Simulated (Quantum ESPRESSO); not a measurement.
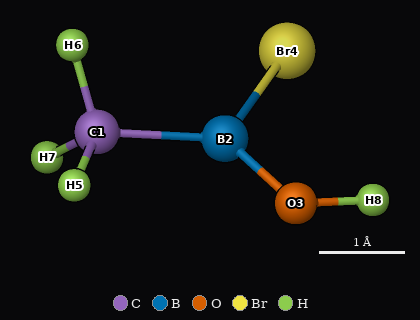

Figure 1. The input geometry (ball-and-stick view of the molecule without its box, seen at a tilt; atoms are numbered from 1 in the order of the input). Bond lengths as drawn: B–Br 1.96 Å, B–C 1.55 Å, B–O 1.34 Å, C–H 1.09 Å and H–O 0.96 Å.

Geometry relaxation, with input and output: CH4BBrO

CH4BBrO (8 atoms in the cell), computed with Kohn-Sham DFT of a periodic cell, PBE, PseudoDojo 0.5 SR PBE standard (Quantum ESPRESSO 7.5).

The run did not end well.

## Input
```python
import numpy as np
from ase.calculators.espresso import Espresso, EspressoProfile
from ase.io import read

atoms = read('BH4CBrO.xyz')

input_data = {
    'control': {'calculation': 'scf', 'prefix': 'pwscf', 'outdir': './tmp', 'tprnfor': True, 'disk_io': 'low'},
    'system': {'ecutwfc': 84.0, 'nbnd': 19, 'occupations': 'fixed'},
    'electrons': {'conv_thr': 1.6e-09, 'electron_maxstep': 120, 'mixing_beta': 0.5},
}
pseudopotentials = {'C': 'C.upf', 'O': 'O.upf', 'B': 'B.upf', 'Br': 'Br.upf', 'H': 'H.upf'}
profile = EspressoProfile(command='pw.x', pseudo_dir='pseudo')
atoms.calc = Espresso(profile=profile, input_data=input_data, pseudopotentials=pseudopotentials, kpts=(1, 1, 1), koffset=(0, 0, 0))

from ase.optimize import FIRE
done = FIRE(atoms, trajectory='opt.traj').run(fmax=0.02, steps=30)
print('converged', done)
print(f'energy {atoms.get_potential_energy():.8f} eV')
```

## File BH4CBrO.xyz
```
8
Lattice="11.0000000000 0.0000000000 0.0000000000 0.0000000000 13.0000000000 0.0000000000 0.0000000000 0.0000000000 12.0000000000" Properties=species:S:1:pos:R:3 pbc="T T T"
C      5.5868499500      7.8560999400      6.3561999600
B      5.8029500100      6.3181999400      6.3066000000
O      6.4366500000      5.6542999500      7.2891000000
Br     5.1433499700      5.2914999800      4.7789000400
H      6.0026499500      8.2947000500      7.2647000400
H      6.0483500000      8.3351999900      5.4879999600
H      4.5209499500      8.0950000300      6.3023000400
H      6.5050499800      4.7068000200      7.1376000000
```

Run on 1 thread of Intel Xeon @ 2.50GHz (Skylake/Cascade Lake), 189 GiB of memory available, shared host.

Launch command:
```bash
OMP_NUM_THREADS=1 python run.py
```

## Trajectory as extended XYZ (Å, eV, eV/Å), 10 frames, from step=0 to step=9
```
8
Lattice="11.0000 0.0000 0.0000 0.0000 13.0000 0.0000 0.0000 0.0000 12.0000" Properties=species:S:1:pos:R:3:forces:R:3 step=0 energy=-1188.50431
C     5.5869    7.8561    6.3562    0.0094  -0.0283   0.0066
B     5.8030    6.3182    6.3066   -0.0944   0.1143  -0.1423
O     6.4367    5.6543    7.2891    0.1668   0.0623   0.3296
Br    5.1433    5.2915    4.7789   -0.0656  -0.1168  -0.1554
H     6.0027    8.2947    7.2647    0.0558   0.0788   0.1295
H     6.0484    8.3352    5.4880    0.0547   0.0872  -0.1159
H     4.5210    8.0950    6.3023   -0.1441   0.0566  -0.0088
H     6.5050    4.7068    7.1376    0.0174  -0.2540  -0.0432
8
Lattice="11.0000 0.0000 0.0000 0.0000 13.0000 0.0000 0.0000 0.0000 12.0000" Properties=species:S:1:pos:R:3:forces:R:3 step=1 energy=-1188.50697
C     5.5869    7.8558    6.3563   -0.0092   0.0544  -0.0024
B     5.8020    6.3193    6.3052   -0.0037  -0.0131  -0.0111
O     6.4383    5.6549    7.2924    0.0820  -0.0222   0.1468
Br    5.1427    5.2903    4.7773   -0.0517  -0.0993  -0.1244
H     6.0032    8.2955    7.2660    0.0364   0.0527   0.0852
H     6.0489    8.3361    5.4868    0.0318   0.0661  -0.0743
H     4.5195    8.0956    6.3022   -0.0925   0.0470  -0.0067
H     6.5052    4.7043    7.1372    0.0069  -0.0856  -0.0131
8
Lattice="11.0000 0.0000 0.0000 0.0000 13.0000 0.0000 0.0000 0.0000 12.0000" Properties=species:S:1:pos:R:3:forces:R:3 step=2 energy=-1188.50797
C     5.5869    7.8562    6.3563   -0.0267   0.1338  -0.0103
B     5.8011    6.3202    6.3038    0.0988  -0.1467   0.1403
O     6.4408    5.6552    7.2971   -0.0308  -0.1101  -0.0890
Br    5.1415    5.2881    4.7745   -0.0260  -0.0676  -0.0673
H     6.0041    8.2968    7.2682    0.0053   0.0166   0.0159
H     6.0498    8.3376    5.4849   -0.0018   0.0356  -0.0123
H     4.5171    8.0966    6.3021   -0.0164   0.0334  -0.0030
H     6.5055    4.7010    7.1366   -0.0025   0.1049   0.0257
8
Lattice="11.0000 0.0000 0.0000 0.0000 13.0000 0.0000 0.0000 0.0000 12.0000" Properties=species:S:1:pos:R:3:forces:R:3 step=3 energy=-1188.50824
C     5.5869    7.8565    6.3563   -0.0223   0.1136  -0.0081
B     5.8014    6.3198    6.3041    0.0838  -0.1219   0.1197
O     6.4407    5.6549    7.2969   -0.0229  -0.0934  -0.0695
Br    5.1414    5.2879    4.7743   -0.0244  -0.0658  -0.0638
H     6.0042    8.2969    7.2682    0.0052   0.0187   0.0163
H     6.0498    8.3377    5.4849   -0.0008   0.0364  -0.0135
H     4.5171    8.0967    6.3020   -0.0182   0.0338  -0.0028
H     6.5055    4.7012    7.1367   -0.0004   0.0784   0.0216
8
Lattice="11.0000 0.0000 0.0000 0.0000 13.0000 0.0000 0.0000 0.0000 12.0000" Properties=species:S:1:pos:R:3:forces:R:3 step=4 energy=-1188.50862
C     5.5867    7.8572    6.3562   -0.0143   0.0771  -0.0042
B     5.8018    6.3192    6.3048    0.0563  -0.0770   0.0817
O     6.4406    5.6544    7.2965   -0.0086  -0.0634  -0.0340
Br    5.1413    5.2876    4.7740   -0.0212  -0.0621  -0.0569
H     6.0042    8.2970    7.2683    0.0049   0.0224   0.0168
H     6.0498    8.3379    5.4848    0.0008   0.0377  -0.0154
H     4.5170    8.0969    6.3020   -0.0211   0.0345  -0.0024
H     6.5054    4.7017    7.1368    0.0032   0.0307   0.0144
8
Lattice="11.0000 0.0000 0.0000 0.0000 13.0000 0.0000 0.0000 0.0000 12.0000" Properties=species:S:1:pos:R:3:forces:R:3 step=5 energy=-1188.50891
C     5.5866    7.8580    6.3562   -0.0044   0.0314   0.0003
B     5.8024    6.3183    6.3056    0.0207  -0.0203   0.0324
O     6.4404    5.6538    7.2960    0.0094  -0.0269   0.0103
Br    5.1411    5.2871    4.7735   -0.0166  -0.0565  -0.0467
H     6.0042    8.2971    7.2684    0.0042   0.0268   0.0168
H     6.0498    8.3382    5.4847    0.0024   0.0387  -0.0167
H     4.5168    8.0972    6.3020   -0.0235   0.0349  -0.0019
H     6.5055    4.7022    7.1370    0.0077  -0.0281   0.0055
8
Lattice="11.0000 0.0000 0.0000 0.0000 13.0000 0.0000 0.0000 0.0000 12.0000" Properties=species:S:1:pos:R:3:forces:R:3 step=6 energy=-1188.50901
C     5.5864    7.8588    6.3561    0.0048  -0.0123   0.0042
B     5.8030    6.3175    6.3065   -0.0149   0.0342  -0.0178
O     6.4403    5.6531    7.2957    0.0263   0.0051   0.0511
Br    5.1409    5.2864    4.7729   -0.0106  -0.0487  -0.0332
H     6.0043    8.2974    7.2686    0.0028   0.0302   0.0150
H     6.0498    8.3386    5.4845    0.0028   0.0381  -0.0158
H     4.5166    8.0975    6.3020   -0.0231   0.0344  -0.0011
H     6.5055    4.7025    7.1371    0.0118  -0.0811  -0.0025
8
Lattice="11.0000 0.0000 0.0000 0.0000 13.0000 0.0000 0.0000 0.0000 12.0000" Properties=species:S:1:pos:R:3:forces:R:3 step=7 energy=-1188.50902
C     5.5864    7.8588    6.3561    0.0044  -0.0109   0.0040
B     5.8030    6.3175    6.3065   -0.0140   0.0323  -0.0166
O     6.4404    5.6531    7.2957    0.0255   0.0034   0.0491
Br    5.1409    5.2864    4.7728   -0.0104  -0.0483  -0.0327
H     6.0043    8.2974    7.2686    0.0027   0.0299   0.0146
H     6.0498    8.3386    5.4845    0.0026   0.0378  -0.0152
H     4.5166    8.0976    6.3020   -0.0224   0.0341  -0.0010
H     6.5055    4.7025    7.1371    0.0116  -0.0783  -0.0021
8
Lattice="11.0000 0.0000 0.0000 0.0000 13.0000 0.0000 0.0000 0.0000 12.0000" Properties=species:S:1:pos:R:3:forces:R:3 step=8 energy=-1188.50904
C     5.5864    7.8588    6.3561    0.0037  -0.0082   0.0034
B     5.8030    6.3175    6.3065   -0.0122   0.0285  -0.0144
O     6.4404    5.6531    7.2957    0.0240   0.0001   0.0453
Br    5.1409    5.2863    4.7728   -0.0099  -0.0476  -0.0317
H     6.0043    8.2974    7.2686    0.0023   0.0293   0.0138
H     6.0498    8.3387    5.4845    0.0020   0.0370  -0.0142
H     4.5166    8.0976    6.3020   -0.0211   0.0337  -0.0010
H     6.5055    4.7024    7.1371    0.0112  -0.0730  -0.0013
8
Lattice="11.0000 0.0000 0.0000 0.0000 13.0000 0.0000 0.0000 0.0000 12.0000" Properties=species:S:1:pos:R:3:forces:R:3 step=9 energy=-1188.50907
C     5.5864    7.8588    6.3561    0.0026  -0.0043   0.0027
B     5.8030    6.3176    6.3065   -0.0096   0.0232  -0.0111
O     6.4404    5.6531    7.2958    0.0217  -0.0045   0.0397
Br    5.1408    5.2862    4.7727   -0.0093  -0.0465  -0.0302
H     6.0043    8.2975    7.2687    0.0019   0.0284   0.0127
H     6.0498    8.3388    5.4845    0.0013   0.0360  -0.0127
H     4.5165    8.0977    6.3020   -0.0192   0.0331  -0.0009
H     6.5055    4.7022    7.1371    0.0105  -0.0653  -0.0002
```

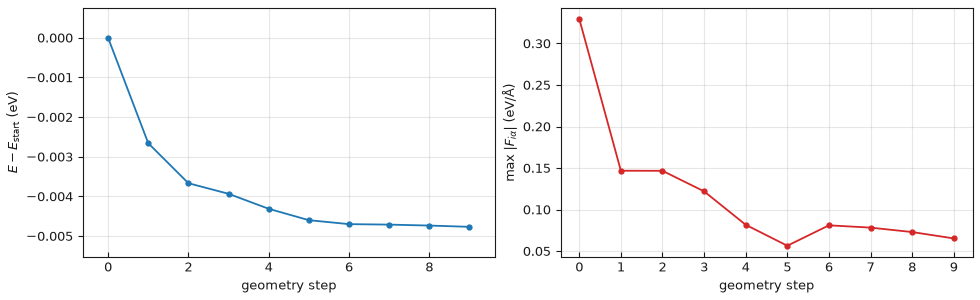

Figure 2. Progress of the relaxation, step by step (steps are counted from 0). The run was cut off at its time limit before the relaxation converged, so the last structure is only a point on the way. Br4 moves most after the best rigid fit: 0.009 Å. By element the largest moves are Br 0.009 Å, O 0.008 Å, H 0.005 Å, C 0.003 Å, B 0.001 Å. Distances before and after: B2–Br4 1.955 → 1.963 Å, B2–O3 1.344 → 1.352 Å, O3–H8 0.962 → 0.966 Å, C1–H5 1.091 → 1.095 Å. After 9 geometry steps the energy has fallen by 0.005 eV. The largest force component goes from 0.33 to 0.065 eV/Å. (Atoms are counted from 1 in the order of the input.)

## What the run reported

- outcome: stopped at the time limit
- final volume: 1716.00 Å³
- wall time: 50 min
- peak memory: 1.3 GiB

## What went wrong

The run was cut off by its time limit, so the output is incomplete. Further notes kept with the run: negative rho.
